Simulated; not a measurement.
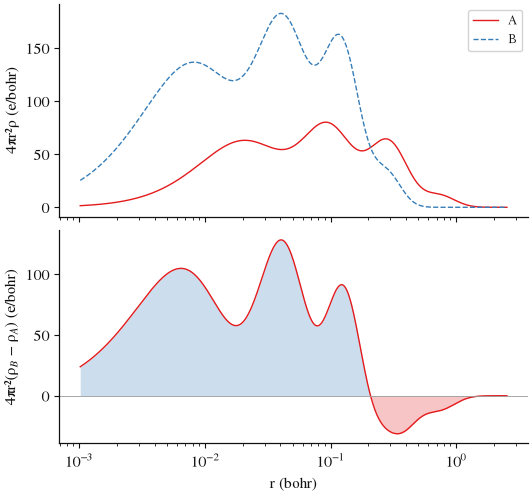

Two nuclei with the same 34 electrons, [Ar] 3d10 4s2 4p4 (high spin), were computed: In¹⁵⁺; Pu⁶⁰⁺. Computed with the in-house radial solver: scalar-relativistic Kohn-Sham, PBE, spin-polarised, spherical densities, finite nucleus.

The plot shows both radial densities and the radial density of run B less that of run A; on the logarithmic r axis, areas aren't charges.

Q: Which run is A and which is B? Where does the charge move?

Answer: A is In¹⁵⁺; B is Pu⁶⁰⁺. B holds 14 electrons more than A where the difference is positive (most at r = 0.040 bohr) and 14 electrons fewer where it is negative (most at r = 0.34 bohr), with no net change. The larger nuclear charge draws every shell in.

Cost: two timed runs behind this needed 0.17 s of wall time each, on one thread (processor not recorded).
